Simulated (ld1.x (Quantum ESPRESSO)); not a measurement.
# Pseudopotential generation for I: PAW, PBE

Aim: build the potential from the settings below, then test how well it stands in for the atom: other configurations, scattering, ghost states and the plane-wave cutoff that it needs.

Program: ld1.x (Quantum ESPRESSO) 7.5. Reference atom: PBE, scalar-relativistic, spherical and spin-unpolarised. All values are calculated.

### 1 Settings

The settings as typed:

```json
{
  "element": "iodine (I, Z = 53)",
  "type": "PAW",
  "frozen core": "[Ar] 3d10",
  "valence charge": "25",
  "reference configuration": "4s2 4p6 4d10 5s1 5p6",
  "partial waves": "4s (bound): rcut 0.95, rcutus 1.15 bohr; 5s (bound): rcut 0.95, rcutus 1.15 bohr; 4p (bound): rcut 1.16, rcutus 1.24 bohr; 5p (bound): rcut 1.16, rcutus 1.24 bohr; 4d (bound): rcut 1.05, rcutus 1.45 bohr; 4d channel at -3.25 Ry: rcut 1.05, rcutus 1.45 bohr",
  "local potential": "all-electron potential smoothed inside 1.05 bohr (lloc = -2)",
  "core correction": "a·sin(br)/r model core, default radius (core density twice the valence density)",
  "augmentation charge": "BESSEL, radius 0.85 bohr"
}
```

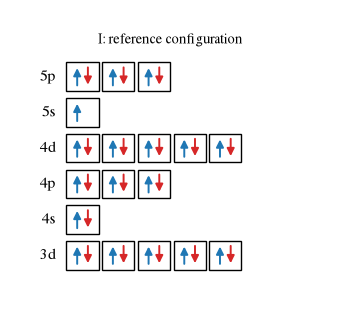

The outer shells as boxes. The arrows follow Hund's rule for the drawing; the calculation itself is spin-unpolarised.

### 2 Generating the potential

File I.in:

```
 &input
   title='I', zed=53., rel=1, dft='PBE', iswitch=3,
   config='[Kr] 4d10 5s1 5p6',
   nld=3, rlderiv=1.60, eminld=-15.0, emaxld=5.0, deld=0.04
 /
 &inputp
   pseudotype=3, lpaw=.true., tm=.true., lloc=-2, rcloc=1.05,
   nlcc=.true.,
   which_augfun='BESSEL', rmatch_augfun=0.85,
   file_pseudopw='I.UPF', file_wfcaegen='ae.wfc', file_wfcncgen='nc.wfc', file_beta='beta', file_chi='chi', file_wfcusgen='us.wfc'
 /
6
4S  1  0   2.00   0.00  0.95  1.15  0.0
5S  2  0   1.00   0.00  0.95  1.15  0.0
4P  2  1   6.00   0.00  1.16  1.24  0.0
5P  3  1   6.00   0.00  1.16  1.24  0.0
4D  3  2  10.00   0.00  1.05  1.45  0.0
4D  3  2   0.00  -3.25  1.05  1.45  0.0
 &test
   configts(1)='4s2 4p6 4d10 5s1 5p6'
 /
```

Run with:

```
ld1.x < I.in > I.out
```

What the program wrote to I.out (without the banner and most projector matrices):

```text
     Program LD1 v.7.5
     --------------------------- All-electron run ----------------------------

     I
     scalar relativistic calculation

     atomic number is 53.00
     dft =PBE   lsd =0 sic =0 latt =0  beta=0.20 tr2=1.0E-14
     Exchange-correlation= PBE
                           (   1   4   3   4   0   0   0)
     mesh =1247 r(mesh) =  99.95380 a.u. xmin = -7.00 dx = 0.01250
     1 Ry =  13.60569312 eV, c = 137.03599908

     n l     nl                  e(Ry)          e(Ha)          e(eV)
     1 0     1S 1( 2.00)     -2424.4611     -1212.2306    -32986.4742
     2 0     2S 1( 2.00)      -374.6708      -187.3354     -5097.6565
     2 1     2P 1( 6.00)      -336.2808      -168.1404     -4575.3336
     3 0     3S 1( 2.00)       -75.7028       -37.8514     -1029.9884
     3 1     3P 1( 6.00)       -63.2639       -31.6320      -860.7496
     4 0     4S 1( 2.00)       -13.3745        -6.6872      -181.9692
     4 1     4P 1( 6.00)        -9.4763        -4.7382      -128.9317
     3 2     3D 1(10.00)       -44.6406       -22.3203      -607.3664
     4 2     4D 1(10.00)        -3.7916        -1.8958       -51.5869
     5 0     5S 1( 1.00)        -1.3322        -0.6661       -18.1258
     5 1     5P 1( 6.00)        -0.5600        -0.2800        -7.6188

     final scf error:  4.1E-15 reached in  25 iterations

     Etot =  -14232.034993 Ry,   -7116.017496 Ha, -193636.700626 eV

     Ekin =   14938.996486 Ry,    7469.498243 Ha,  203255.401753 eV
     Encl =  -34432.121749 Ry,  -17216.060875 Ha, -468472.882093 eV
     Eh   =    5623.006325 Ry,    2811.503162 Ha,   76504.898482 eV
     Exc  =    -361.916054 Ry,    -180.958027 Ha,   -4924.118768 eV

     normalization and overlap integrals

     s(1S/1S) =  1.000000  <r> =   0.0272  <r2> =    0.0010  r(max) =   0.0175
     s(2S/2S) =  1.000000  <r> =   0.1172  <r2> =    0.0162  r(max) =   0.0995
     s(2P/2P) =  1.000000  <r> =   0.1025  <r2> =    0.0128  r(max) =   0.0794
     s(3S/3S) =  1.000000  <r> =   0.3141  <r2> =    0.1127  r(max) =   0.2843
     s(3P/3P) =  1.000000  <r> =   0.3121  <r2> =    0.1130  r(max) =   0.2807
     s(4S/4S) =  1.000000  <r> =   0.7398  <r2> =    0.6183  r(max) =   0.6820
     s(4P/4P) =  1.000000  <r> =   0.7917  <r2> =    0.7141  r(max) =   0.7169
     s(3D/3D) =  1.000000  <r> =   0.2886  <r2> =    0.0986  r(max) =   0.2327
     s(4D/4D) =  1.000000  <r> =   0.9197  <r2> =    0.9902  r(max) =   0.7825
     s(5S/5S) =  1.000000  <r> =   1.9505  <r2> =    4.3109  r(max) =   1.6984
     s(5P/5P) =  1.000000  <r> =   2.4353  <r2> =    6.8464  r(max) =   2.0233

     ------------------------ End of All-electron run ------------------------

     --------------------- Generating PAW atomic setup --------------------

      Generating local potential from pseudized AE potential:
      Matching radius rcloc =   1.0500
      Enforcing V''(0)=0 (lloc=-2)

      Local pseudo, rcloc= 1.056 Estimated cut-off energy=    28.17 Ry

      Computing core charge for nlcc:

       r > 0.48 : true rho core
       r < 0.48 : rho core = a sin(br)/r    a=  77.25  b=   5.61

      Integrated core pseudo-charge :   8.46
      Wfc-us  4S rcutus= 1.138  Estimated cut-off energy=    42.31 Ry
      Wfc-us  5S rcutus= 1.138  Estimated cut-off energy=    84.63 Ry
      Wfc-us  4P rcutus= 1.227  Estimated cut-off energy=    56.91 Ry
      Wfc-us  5P rcutus= 1.227  Estimated cut-off energy=   105.11 Ry
      Wfc-us  4D rcutus= 1.462  Estimated cut-off energy=    56.57 Ry
      Wfc-us  4D rcutus= 1.462  Estimated cut-off energy=    62.87 Ry

     Required augmentation: BESSEL   radius:    0.850000
     Suggested rho cutoff for augmentation: 136.13 Ry

     Estimated PAW energy = -902.204704 Ryd

     The PAW screened D coefficients
    15.82386     7.09351     0.00000     0.00000     0.00000     0.00000
     7.09351     2.95505     0.00000     0.00000     0.00000     0.00000
     0.00000     0.00000    -0.77704     1.36746     0.00000     0.00000
     0.00000     0.00000     1.36746     0.08332     0.00000     0.00000
     0.00000     0.00000     0.00000     0.00000    -2.71343    -1.42964
     0.00000     0.00000     0.00000     0.00000    -1.42964    -0.75349

     The PAW descreened D coefficients (US)
    -2.88076    -1.94622     0.00000     0.00000     0.00000     0.00000
    -1.94622    -1.57405     0.00000     0.00000     0.00000     0.00000
     0.00000     0.00000    -0.27320    -3.21938     0.00000     0.00000
     0.00000     0.00000    -3.21938    -3.80515     0.00000     0.00000
     0.00000     0.00000     0.00000     0.00000     8.81405     4.84515
     0.00000     0.00000     0.00000     0.00000     4.84515     2.66269

     ------------------- End of pseudopotential generation -------------------

     [... the all-electron block is printed once more ...]


     Computing logarithmic derivative in   1.60557
     Computing logarithmic derivative in   1.60557
     Computing the partial wave expansion
     R is outside the sphere for l=    0 j= 0.00
     R is outside the sphere for l=    0 j= 0.00
     R is outside the sphere for l=    1 j= 0.00
     R is outside the sphere for l=    1 j= 0.00
     R is outside the sphere for l=    2 j= 0.00
     R is outside the sphere for l=    2 j= 0.00

     ---------------------- Testing the pseudopotential ----------------------

     I
     scalar relativistic calculation

     atomic number is 53.00   valence charge is 25.00
     dft = SLA  PW   PBX  PBC   lsd =0 sic =0 latt =0  beta=0.20 tr2=1.0E-14
     mesh =1247 r(mesh) =  99.95380 xmin = -7.00 dx = 0.01250

     n l     nl             e AE (Ry)        e PS (Ry)    De AE-PS (Ry)
     1 0     4S   1( 2.00)      -13.37449      -13.37385       -0.00064
     2 1     4P   1( 6.00)       -9.47631       -9.47574       -0.00057
     3 2     4D   1(10.00)       -3.79157       -3.79104       -0.00053
     2 0     5S   1( 1.00)       -1.33222       -1.33210       -0.00012
     3 1     5P   1( 6.00)       -0.55997       -0.55991       -0.00006

     eps = 1.3E-15  iter = 11

     Etot =  -14232.034993 Ry,   -7116.017496 Ha, -193636.700626 eV
     Etotps =  -902.204514 Ry,    -451.102257 Ha,  -12275.117749 eV

     Ekin =     761.189174 Ry,     380.594587 Ha,   10356.506310 eV
     Encl =   -1784.913037 Ry,    -892.456519 Ha,  -24284.979035 eV
     Ehrt =     483.437280 Ry,     241.718640 Ha,    6577.499273 eV
     Ecxc =    -361.917930 Ry,    -180.958965 Ha,   -4924.144298 eV
     (Ecc =     -32.393082 Ry,     -16.196541 Ha,    -440.730331 eV)

     ---------------------- End of pseudopotential test ----------------------
```

It took 3.3 s on 1 thread of Intel Xeon Platinum 8488C, shared host. This counts the later configuration tests of the new file too.

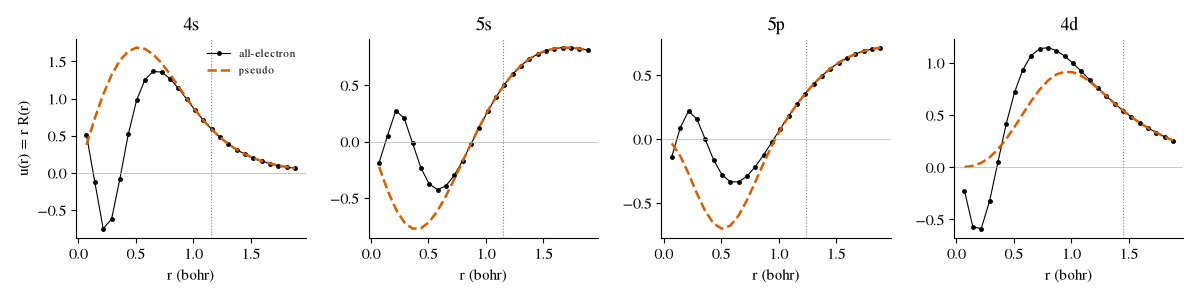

Bound waves of the atom and their pseudo partners (4s, 5s, 5p, 4d), with the matching radii dotted. The curves join 26 sampled radii, too few to resolve the innermost nodes.

[end of part 1 of 2]
